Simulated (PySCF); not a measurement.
# EPR calculation of BSi$_{2}$H$_{4}$ClO$_{3}$F$_{2}$ (charge −1)

System: BSi$_{2}$H$_{4}$ClO$_{3}$F$_{2}$, charge −1, multiplicity 2.
Method: UKS BHandHLYP, IGLO-III on B Cl F O Si, pcH-1 on H, non-relativistic, mean-field spin-orbit, GIAO (PySCF 2.14.0).

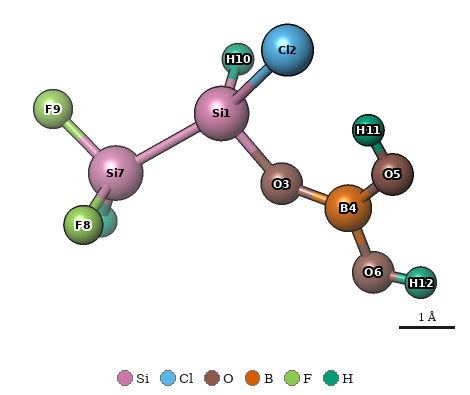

The structure as given in the input (ball-and-stick view, seen at a tilt; atoms are numbered from 1 in the order of the input). Bond lengths as drawn: B–O 1.35 to 1.38 Å, Cl–Si 2.38 Å, F–Si 1.65 Å, H–O 0.96 to 0.98 Å, H–Si 1.51 to 1.52 Å, O–Si 1.70 Å and Si–Si 2.37 Å.

**Input**
```
{"job": {"kind": "epr", "xc": "BHandHLYP"}, "charge": -1, "multiplicity": 2}
Si     0.619196    -0.954068    -0.285873
Cl    -0.857879    -2.700052     0.367740
O     -0.504916     0.306859    -0.116147
B     -1.808427     0.580423     0.129063
O     -2.760750    -0.345764     0.443770
O     -2.207929     1.899948     0.052592
Si     2.608747     0.310650    -0.046690
F      2.833676     0.593334     1.558642
F      3.846615    -0.703415    -0.439433
H      0.656224    -1.335790    -1.745909
H     -2.348609    -1.234214     0.476882
H     -3.148232     1.935054     0.249510
H      3.082490     1.629612    -0.636680
```

The first line tells a small driver script what to run in PySCF; the rest is the geometry in Å.

Run on 1 CPU thread, shared host.

Command:
```bash
OMP_NUM_THREADS=1 python <driver script> task.json out
```

**Output**
```
UKS, coarse grid
  cycle   1  E = -1491.97687334  |g| = 8.99e-01
  cycle   2  E = -1491.91682508  |g| = 1.05e+00
  cycle   3  E = -1492.25597108  |g| = 5.92e-02
  cycle   4  E = -1492.25719670  |g| = 3.73e-02
  cycle   5  E = -1492.25771124  |g| = 8.46e-03
  cycle   6  E = -1492.25775589  |g| = 4.21e-03
  cycle   7  E = -1492.25776834  |g| = 1.09e-03
  cycle   8  E = -1492.25777062  |g| = 6.65e-04
UKS, final grid
  cycle   1  E = -1492.25774691  |g| = 7.35e-04
  cycle   2  E = -1492.25774694  |g| = 8.75e-04
  cycle   3  E = -1492.25774718  |g| = 8.24e-05
  cycle   4  E = -1492.25774720  |g| = 6.69e-05
  cycle   5  E = -1492.25774721  |g| = 1.49e-05
E = -1492.25774721 Eh   <S^2> = 0.7595 (exact 0.7500)
g shifts (ppm)      1          2          3
  rmc          -183       -183       -183
  gc             29         24         -5
  oz_so       -2186       -576       2548
  total       -2340       -735       2360
hyperfine (MHz)  atom isotope    a_iso     a_fc   dipolar eigenvalues
    0  29Si    -804.13    -804.95    -93.81     39.65     54.15
    1  35Cl      94.73      94.53    -23.98    -23.82     47.80
    2   17O      -1.54      -1.53     -9.00      4.27      4.73
    3   11B      -1.75      -1.74     -0.62     -0.46      1.08
    4   17O       0.28       0.27     -0.75      0.29      0.45
    5   17O      -0.46      -0.46     -0.30      0.07      0.23
    6  29Si    -302.78    -303.21    -47.43     17.19     30.24
    7   19F     -29.60     -29.56    -11.22      0.78     10.45
    8   19F     -15.44     -15.47    -17.77    -10.04     27.82
    9    1H      -0.75      -0.76     -6.54      0.07      6.47
   10    1H       0.38       0.38     -2.30     -0.37      2.67
   11    1H      -0.07      -0.07     -0.57     -0.43      1.00
   12    1H     120.71     120.71     -3.22     -0.65      3.86
```

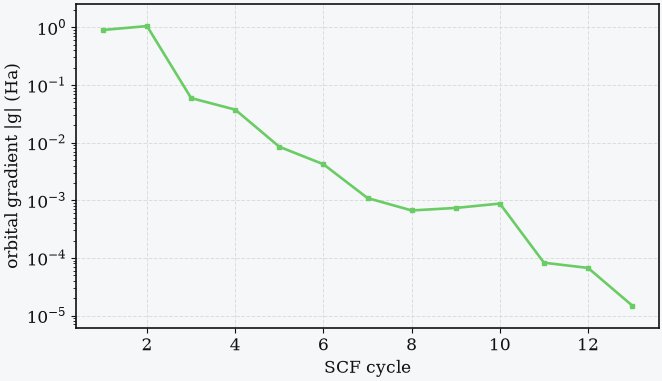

Convergence of the self-consistent field: orbital gradient |g| against the SCF cycle. All cycles printed in the log are drawn one after another.

**Key numbers**

- outcome: converged
- total energy: −1492.257747 hartree
- ⟨S²⟩: 0.759
- isotropic g: 2.0021
- wall time: 3.5 min
- peak memory: 1.5 GiB

Hardware used: one thread of Arm Neoverse V1. The machine was shared with other jobs.
